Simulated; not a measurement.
# Work function of Nb(110)

A slab of Nb(110) between vacuum on both sides (PBE, 15 × 15 k-points in the plane). The curve is the electrostatic potential energy of an electron, averaged over planes parallel to the surface; zero is the Fermi level.

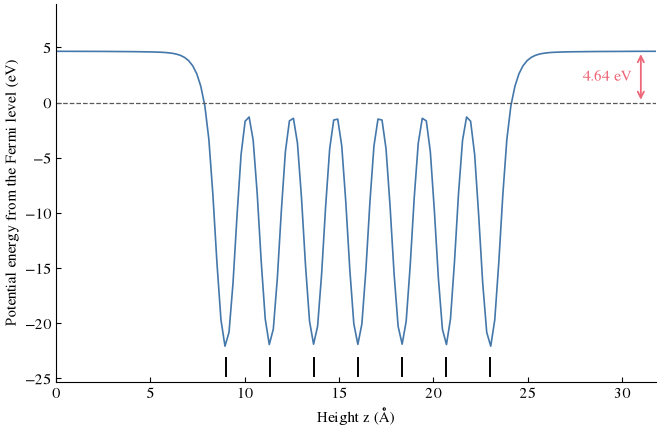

Away from the slab the potential is flat, and its height above the Fermi level is the work function: 4.64 eV on both faces. The ticks at the foot mark the seven atomic layers, 14.0 Å from the first to the last. Near the atoms the curve depends on how their cores are smoothed; only its flat parts count here. With so few layers the work function can still change by about a tenth of an eV as the slab grows.

Values given without a source come from calculations.

Run time: 60 s on 2 threads of Arm Neoverse N1, shared host (SCF, PBE, Nb, 7 atoms, k-mesh 15×15×1, cutoff 200 eV).
